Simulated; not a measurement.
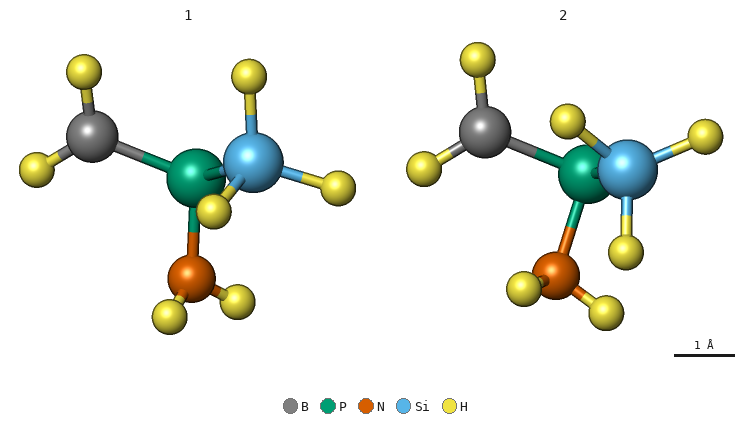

Two geometries of BSiPNH$_{7}$, drawn at one scale. One is the start of a relaxation, the other its converged end. Style: ball-and-stick. Shown from a free direction.

Level of theory: RHF/def2-SVP. (no spin polarisation; force threshold 0.015 eV/Å; at most 40 steps)

Q: Which of the two is the end point?

A: Structure 1 is the relaxed one. The run was meant to prepare an end point of a later path (torsion) calculation, from a guessed geometry; whether the relaxed structure still is that end point isn't judged here. The largest moves after the best rigid fit, 1.21 Å, are those of H atoms. Largest moves by element: H 1.21 Å, P 0.42 Å, B 0.31 Å, Si 0.21 Å, N 0.20 Å. Among the contacts that change: H–N 1.096 → 1.001 Å, H–Si 1.409 → 1.481 Å, N–P 1.777 → 1.709 Å, H–N 1.050 → 1.000 Å. Among the angles between lasting bonds that change: B–P–N 94.3° → 109.6°, B–P–Si 92.8° → 106.9°, N–P–Si 95.6° → 108.1°. Among other motions, groups turn about P–Si by about 55°. The energy falls by 0.885 eV in 20 accepted moves (26 points after the start). Largest force component: 3.5 eV/Å at the start, 0.01 eV/Å at the end. The line search rejected the trial steps at points 7, 9, 17, 21, 23, 25 of the run, counted from 0.

Limits of the set-up: Hartree-Fock leaves out electron correlation.

Time and hardware: the run behind this (11 atoms in its input) needed 67 s (wall time) on one thread of Arm Neoverse V1, with a peak memory of 0.19 GiB. The command was `dft run input.yaml --threads 1 --pin off --max-ram 2048MiB --backend cpu --events-out ev --progress --plain --runs-dir out`. The host was shared with other jobs. The program was a development build.
